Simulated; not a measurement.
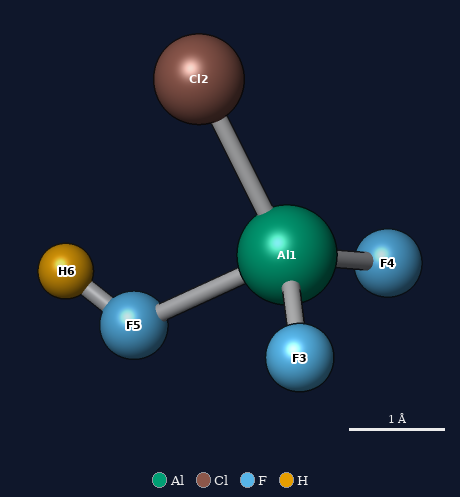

Fig. 1: The input geometry (ball-and-stick view, seen at a tilt; atoms are numbered from 1 in the order of the input). Sticks mark near contacts. Bond lengths as drawn: Al–Cl 2.11 Å, Al–F 1.64 to 1.99 Å and F–H 0.92 Å.

## Nudged elastic band, with input and output: AlHClF3

- system: AlHClF3
- method: RHF/def2-SVP

It belongs to a series of runs on one base structure; here: band between the two ends. Figures and captions count atoms from 1; the log counts them from 0 in places.

Input
```yaml
crystal:
  periodic: [false, false, false]
  atoms:
    - { symbol: Al, position_ang: [0.007519, 0.000157, 0.180633] }
    - { symbol: Cl, position_ang: [-0.004086, 0.614723, 2.195308] }
    - { symbol: F, position_ang: [1.414968, 0.108626, -0.656641] }
    - { symbol: F, position_ang: [-1.409673, 0.0243, -0.646896] }
    - { symbol: F, position_ang: [0.065446, -1.932196, 0.654806] }
    - { symbol: H, position_ang: [0.071125, -2.11181, 1.55359] }
basis:
  gaussian: { orbitals: def2-SVP }
hamiltonian:
  xc: hf
neb:
  order_check: false
  images: 5
  f_tol: 0.05
  max_iterations: 60
  final_atoms:
    - { symbol: Al, position_ang: [0.01860339, -0.43308231, -0.24017187] }
    - { symbol: Cl, position_ang: [0.01508323, -0.06326356, 2.28734576] }
    - { symbol: F, position_ang: [1.40728302, 0.33375749, -0.64961985] }
    - { symbol: F, position_ang: [-1.41519896, 0.25036836, -0.64166505] }
    - { symbol: F, position_ang: [0.06672935, -2.05710657, 0.03111083] }
    - { symbol: H, position_ang: [0.05279897, -1.32687341, 2.49380018] }
  initial_path:
    images:
      - { positions_ang: [[0.007519, 0.000157, 0.180633], [-0.004086, 0.614723, 2.195308], [1.414968, 0.108626, -0.656641], [-1.409673, 0.0243, -0.646896], [0.065446, -1.932196, 0.654806], [0.071125, -2.11181, 1.55359]] }
      - { positions_ang: [[0.00382435, 0.00058071, 0.12095819], [-0.00359777, 0.407792, 2.32407117], [1.42984481, 0.0767008, -0.71905967], [-1.42889749, 0.01450582, -0.71222353], [0.0741039, -1.91694481, 0.64440062], [0.07002119, -1.87883453, 1.62265322]] }
      - { positions_ang: [[0.0001297, 0.00100443, 0.06128338], [-0.00310954, 0.200861, 2.45283434], [1.44472162, 0.0447756, -0.78147834], [-1.44812197, 0.00471165, -0.77755106], [0.08276181, -1.90169361, 0.63399524], [0.06891739, -1.64585906, 1.69171644]] }
      - { positions_ang: [[-0.00356495, 0.00142814, 0.00160857], [-0.00262131, -0.00607001, 2.58159751], [1.45959843, 0.01285039, -0.84389701], [-1.46734646, -0.00508253, -0.84287859], [0.09141971, -1.88644242, 0.62358986], [0.06781358, -1.41288359, 1.76077966]] }
      - { positions_ang: [[0.0038245, -0.14340867, -0.07898491], [0.0032802, -0.02513452, 2.48351359], [1.44215996, 0.11981943, -0.77913796], [-1.44996396, 0.08006777, -0.77580741], [0.08318959, -1.94333047, 0.42609685], [0.06280871, -1.38421353, 2.00511983]] }
      - { positions_ang: [[0.01121394, -0.28824549, -0.15957839], [0.00918172, -0.04419904, 2.38542968], [1.42472149, 0.22678846, -0.7143789], [-1.43258146, 0.16521806, -0.70873623], [0.07495947, -2.00021852, 0.22860384], [0.05780384, -1.35554347, 2.24946]] }
      - { positions_ang: [[0.01860339, -0.43308231, -0.24017187], [0.01508323, -0.06326356, 2.28734576], [1.40728302, 0.33375749, -0.64961985], [-1.41519896, 0.25036836, -0.64166505], [0.06672935, -2.05710657, 0.03111083], [0.05279897, -1.32687341, 2.49380018]] }
```

Run on 1 thread of Intel Xeon @ 2.60GHz (Ice Lake), 24 GiB of memory available, shared host.

Launched with:
```bash
dft run input.yaml --threads 1 --pin off --max-ram 2048MiB --backend cpu --events-out ev --progress --plain --runs-dir out
```

The program's output
```
Engine: dft, x86_64-unknown-linux-gnu
Functional definition: HF
  exchange = exact_x
  correlation = 0
805 factors; integrals over basis functions are off by at most 3.4e-4 eV
mean field evaluation 1: about -27211.0436 eV, gradient 4.1e1 eV
mean field evaluation 2: about -27211.0788 eV, gradient 4.1e1 eV
mean field evaluation 4: about -27214.1072 eV, gradient 2.0e0 eV
mean field evaluation 8: about -27214.1293 eV, gradient 1.2e-4 eV
mean field -27214.12933991 eV, -1000.1008068422 hartree, gradient 3.5e-5 eV, S^2 0.000000; 0 other end points of the search recorded, 0 dependent functions left out
the calculation of the forces begins
reference -27214.12933991 eV, -1000.1008068422 hartree; 29, 29 occupied and 54, 54 virtual orbitals, 805 factors
809 factors; integrals over basis functions are off by at most 8.1e-4 eV
mean field evaluation 16: about -27213.9960 eV, gradient 4.4e-1 eV
mean field -27214.00947380 eV, -1000.0964018442 hartree, gradient 3.4e-5 eV, S^2 0.000000; 0 other end points of the search recorded, 0 dependent functions left out
[... from here on the field's lines of each further geometry are left out, up to the last ...]
NEB iter   1: max|band force component| = 3.965e0 eV/Å  barrier→ = 1.9197 eV  barrier← = 1.7998 eV  Δτ_max = 0.2000 Å  (241 SCF iters)
NEB iter   2: max|band force component| = 2.037e0 eV/Å  barrier→ = 0.9387 eV  barrier← = 0.8189 eV  Δτ_max = 0.1962 Å  (155 SCF iters)
NEB iter   3: max|band force component| = 6.611e0 eV/Å  barrier→ = 0.8224 eV  barrier← = 0.7026 eV  Δτ_max = 0.1018 Å  (158 SCF iters)
NEB iter   4: max|band force component| = 7.262e-1 eV/Å  barrier→ = 0.7944 eV  barrier← = 0.6745 eV  Δτ_max = 0.1645 Å  (161 SCF iters)
NEB iter   5: max|band force component| = 4.423e-1 eV/Å  barrier→ = 0.7740 eV  barrier← = 0.6541 eV  CI = image 3  Δτ_max = 0.0778 Å  (155 SCF iters)
NEB iter   6: max|band force component| = 1.029e-1 eV/Å  barrier→ = 0.7695 eV  barrier← = 0.6496 eV  CI = image 3  Δτ_max = 0.0235 Å  (155 SCF iters)
NEB iter   7: max|band force component| = 5.796e-2 eV/Å  barrier→ = 0.7660 eV  barrier← = 0.6461 eV  CI = image 3  Δτ_max = 0.0076 Å  (157 SCF iters)
the calculation of the forces begins
reference -27213.95930421 eV, -1000.0945581457 hartree; 29, 29 occupied and 54, 54 virtual orbitals, 807 factors
807 factors; integrals over basis functions are off by at most 9.2e-4 eV
mean field -27213.36354000 eV, -1000.0726642147 hartree, gradient 6.4e-5 eV, S^2 0.000000; 1 other end points of the search recorded, 0 dependent functions left out
the calculation of the forces begins
reference -27213.36354000 eV, -1000.0726642147 hartree; 29, 29 occupied and 54, 54 virtual orbitals, 807 factors
NEB iter   8: max|band force component| = 2.390e-2 eV/Å  barrier→ = 0.7658 eV  barrier← = 0.6459 eV  CI = image 3  Δτ_max = 0.0000 Å  (373 SCF iters)
```

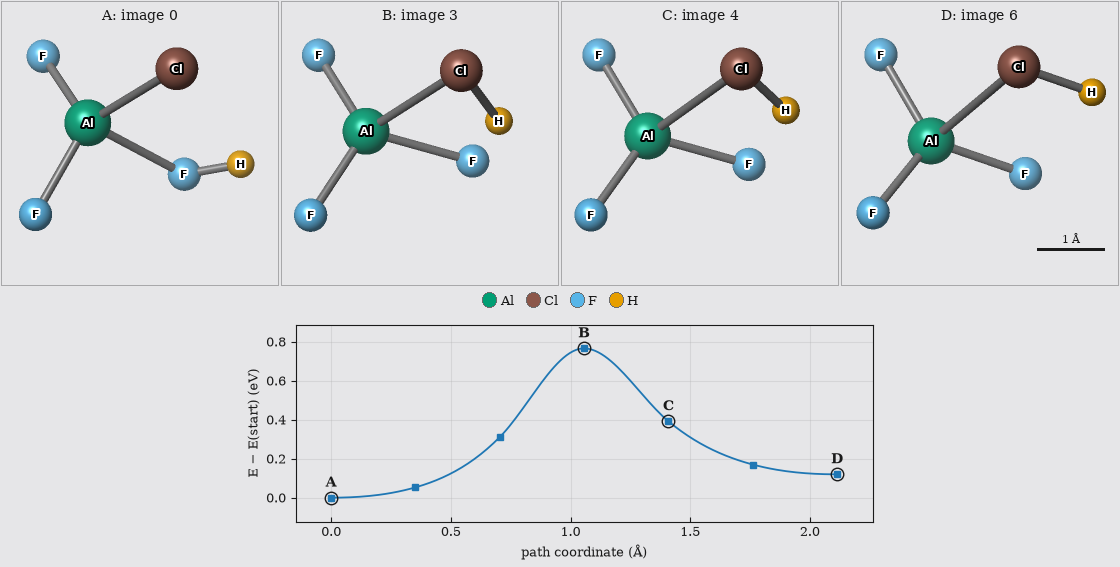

Fig. 2: Images of the last band (counted from 0; ball-and-stick, seen at a tilt) above the energy along the path; the line is a cubic interpolation that uses the forces. The highest image is number 3, 0.766 eV above the start and 0.646 eV above the end (the climbing image); the end lies 0.120 eV above the start. The path is 2.11 Å long. The band converged in 8 iterations.

```
Total energy: -27213.36354000 eV, -1000.0726642147 hartree
Atom 0 at     0.013966    -0.290687    -0.011851 Å, force     0.008990    -0.008742     0.000412 eV/Å
Atom 1 at     0.014306     0.044979     2.277808 Å, force     0.001406    -0.006341    -0.002766 eV/Å
Atom 2 at     1.429325     0.157199    -0.696191 Å, force    -0.003628     0.002194     0.001204 eV/Å
Atom 3 at    -1.427681     0.085301    -0.684221 Å, force     0.000419    -0.004251     0.001728 eV/Å
Atom 4 at     0.063093    -1.932114     0.656721 Å, force    -0.005792     0.010730    -0.007616 eV/Å
Atom 5 at     0.052290    -1.360877     1.738534 Å, force    -0.001394     0.006411     0.007038 eV/Å
Dipole moment:     0.005396    -0.189994     0.397250 e Å
this run last wrote the band of iteration 8 to [file]
```

The last band as extended XYZ (Å, eV, eV/Å)
```
6
Properties=species:S:1:pos:R:3:forces:R:3 image=0 energy=-27214.12934
Al    0.0075    0.0002    0.1806   -0.0013   0.0039  -0.0229
Cl   -0.0041    0.6147    2.1953   -0.0002   0.0038   0.0055
F     1.4150    0.1086   -0.6566    0.0042  -0.0027   0.0100
F    -1.4097    0.0243   -0.6469   -0.0037  -0.0015   0.0097
F     0.0654   -1.9322    0.6548    0.0005  -0.0038  -0.0001
H     0.0711   -2.1118    1.5536    0.0005   0.0003  -0.0023
6
Properties=species:S:1:pos:R:3:forces:R:3 image=1 energy=-27214.07629
Al    0.0084   -0.0560    0.1360   -0.0036   0.0997   0.0544
Cl    0.0017    0.3965    2.2182   -0.0054   0.2076  -0.0264
F     1.4175    0.1235   -0.6821   -0.0026  -0.0213   0.0125
F    -1.4139    0.0430   -0.6729    0.0050  -0.0227   0.0126
F     0.0653   -1.9476    0.6810   -0.0002  -0.0075  -0.0255
H     0.0662   -1.8555    1.6006    0.0069  -0.2557  -0.0276
6
Properties=species:S:1:pos:R:3:forces:R:3 image=2 energy=-27213.81820
Al    0.0108   -0.1564    0.0755   -0.0118   0.4966   0.3140
Cl    0.0081    0.1970    2.2450   -0.0164   0.6008  -0.1295
F     1.4241    0.1398   -0.6949   -0.0199  -0.0956  -0.0081
F    -1.4220    0.0634   -0.6844    0.0252  -0.0985  -0.0087
F     0.0651   -1.9432    0.7191    0.0013  -0.0535   0.2507
H     0.0591   -1.5968    1.6205    0.0215  -0.8498  -0.4184
6
Properties=species:S:1:pos:R:3:forces:R:3 image=3 energy=-27213.36354
Al    0.0140   -0.2907   -0.0119    0.0090  -0.0087   0.0004
Cl    0.0143    0.0450    2.2778    0.0014  -0.0063  -0.0028
F     1.4293    0.1572   -0.6962   -0.0036   0.0022   0.0012
F    -1.4277    0.0853   -0.6842    0.0004  -0.0043   0.0017
F     0.0631   -1.9321    0.6567   -0.0058   0.0107  -0.0076
H     0.0523   -1.3609    1.7385   -0.0014   0.0064   0.0070
6
Properties=species:S:1:pos:R:3:forces:R:3 image=4 energy=-27213.73762
Al    0.0164   -0.3758   -0.1025    0.0150  -0.3060  -0.2926
Cl    0.0149   -0.0255    2.3148    0.0033  -0.0822   0.0713
F     1.4279    0.2212   -0.6735   -0.0039   0.1017   0.0161
F    -1.4286    0.1457   -0.6635   -0.0031   0.0952   0.0174
F     0.0640   -1.9693    0.4444   -0.0055  -0.0988  -0.5360
H     0.0507   -1.2925    1.9611   -0.0059   0.2901   0.7237
6
Properties=species:S:1:pos:R:3:forces:R:3 image=5 energy=-27213.95930
Al    0.0171   -0.4131   -0.1832    0.0118  -0.0526  -0.0768
Cl    0.0139   -0.0417    2.3127    0.0004  -0.0011  -0.0172
F     1.4173    0.2870   -0.6628   -0.0103   0.0376  -0.0046
F    -1.4221    0.2094   -0.6538    0.0041   0.0322  -0.0045
F     0.0660   -2.0143    0.2424   -0.0061  -0.0403  -0.1613
H     0.0532   -1.3235    2.2255    0.0001   0.0242   0.2644
6
Properties=species:S:1:pos:R:3:forces:R:3 image=6 energy=-27214.00947
Al    0.0186   -0.4331   -0.2402   -0.0010  -0.0022  -0.0104
Cl    0.0151   -0.0633    2.2873    0.0003  -0.0094   0.0018
F     1.4073    0.3338   -0.6496    0.0076   0.0089   0.0000
F    -1.4152    0.2504   -0.6417   -0.0083   0.0099  -0.0001
F     0.0667   -2.0571    0.0311    0.0018  -0.0151   0.0095
H     0.0528   -1.3269    2.4938   -0.0003   0.0079  -0.0009
```

Results in brief

| quantity | value |
| --- | --- |
| outcome | converged |
| highest image above the start | 0.766 eV |
| highest image above the end | 0.646 eV |
| wall time | 49 s |
| peak memory | 0.17 GiB |

Notes

Whether the highest image is a saddle point, and of what order, was not checked.
